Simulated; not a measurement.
Input of the run:

```
crystal:
  lattice:
    - [5.4571642432, 0.0, 0.0]
    - [-2.7285821216, 4.7260428672, 0.0]
    - [0.0, 0.0, 5.8390702746]
  atoms:
    - { symbol: Lu, position: [0.3333333333, 0.6666666667, 0.751881881] }
    - { symbol: Lu, position: [0.6666666667, 0.3333333333, 0.751881881] }
    - { symbol: Lu, position: [0.6666666667, 0.3333333333, 0.248118119] }
    - { symbol: Lu, position: [0.3333333333, 0.6666666667, 0.248118119] }
    - { symbol: Lu, position: [0.0, 0.0, 0.0] }
    - { symbol: "N", position: [0.0, 0.0, 0.5] }
basis:
  ecutwfc: 420
kpoints:
  mp_grid: { grid: [12, 12, 6] }
  band_path:
    path:
      - [[0.0, 0.0, 0.0], [0.5, 0.0, 0.0], [0.33333333, 0.33333333, 0.0], [0.0, 0.0, 0.0], [0.0, 0.0, 0.5], [0.5, 0.0, 0.5], [0.33333333, 0.33333333, 0.5], [0.0, 0.0, 0.5]]
      - [[0.5, 0.0, 0.5], [0.5, 0.0, 0.0]]
      - [[0.33333333, 0.33333333, 0.5], [0.33333333, 0.33333333, 0.0]]
    npoints: 14
hamiltonian:
  xc: pbe
scf:
  occupations: { method: gaussian, width: 0.1 }
  n_extra_bands: 15
output:
  forces: true
  stress: true
  eigenvalues: true
  populations: true
  dos: { projected: true, de: 0.02, nscf_kmesh: { grid: [15, 15, 8] } }
  bader: true
  write_density: true
  write_potential: true
  elf: true
  volumetric_format: npy
```

Command:
```bash
dft run input.yaml --threads 1 --pin off --max-ram 2560MiB --backend cpu --events-out ev --progress --plain --runs-dir out
```

Predict the main features of the band structure and density of states. The path is Γ–M–K–Γ–A–L–H–A|L–M|H–K.

A metal: bands cross the Fermi level along this path. Bands cross the Fermi level on every line of the path. At K the nearest levels lie 0.17 eV below and 0.16 eV above the Fermi level. The density of states at the Fermi level isn't well fixed here: it changes fast, and within 0.3 eV it runs from 5 to 11 per eV and cell.

The structure is an invented one, so it need not be a known or stable phase. Spin-orbit coupling is left out, which matters for Lu. The run has no spin polarisation, and a density of states this high at the Fermi level may favour a magnetic state.

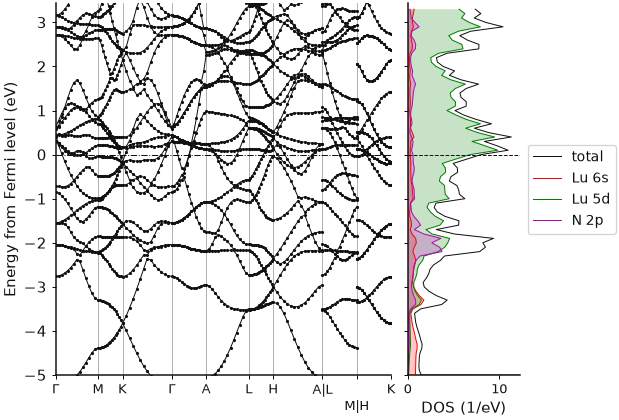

Band structure and density of states. Energies are counted from the Fermi level. The partial curves are projected on Löwdin-orthogonalised atomic shells.

Cost: the PBE single point behind this (6 atoms in its input) took 3.4 min of wall time on one thread of Arm Neoverse V2, with a peak memory of 1.2 GiB. The host was shared with other jobs. The program was a development build.
